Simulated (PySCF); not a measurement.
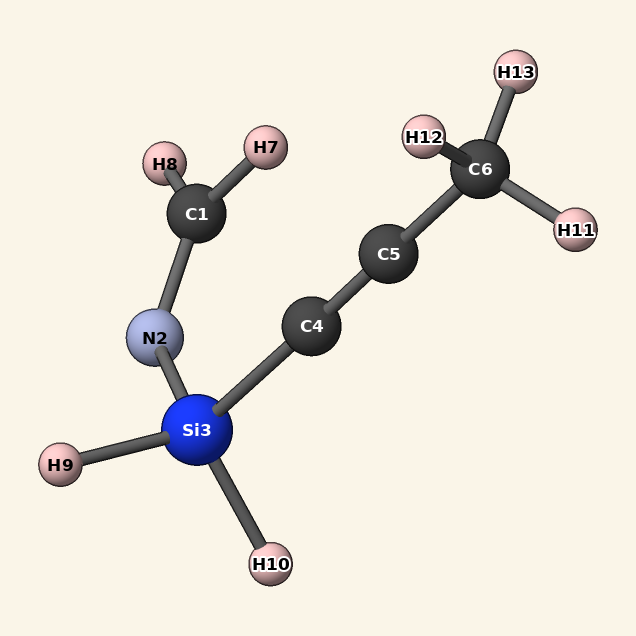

The questions are on isotropic NMR shieldings of the C atoms. The computed structure is the end point of a PBE0-D3(BJ)/def2-SVP optimisation. No frequency run is at hand to confirm it as a minimum. Method: GIAO PBE0/IGLO-III NMR shielding, non-relativistic, gas phase (PySCF 2.14.0).

Give the isotropic NMR shieldings of the C atoms atom by atom.

| atom | σ (ppm) |
| --- | --- |
| C1 | 3.4 |
| C4 | 102.8 |
| C5 | 66.1 |
| C6 | 178.8 |

Cost: the PBE0/IGLO-III NMR shielding run behind this (13 atoms in its input) took 56 s of wall time on one thread of Intel Xeon Platinum 8259CL, with a peak memory of 1.1 GiB. The host was shared, so the time is rough.
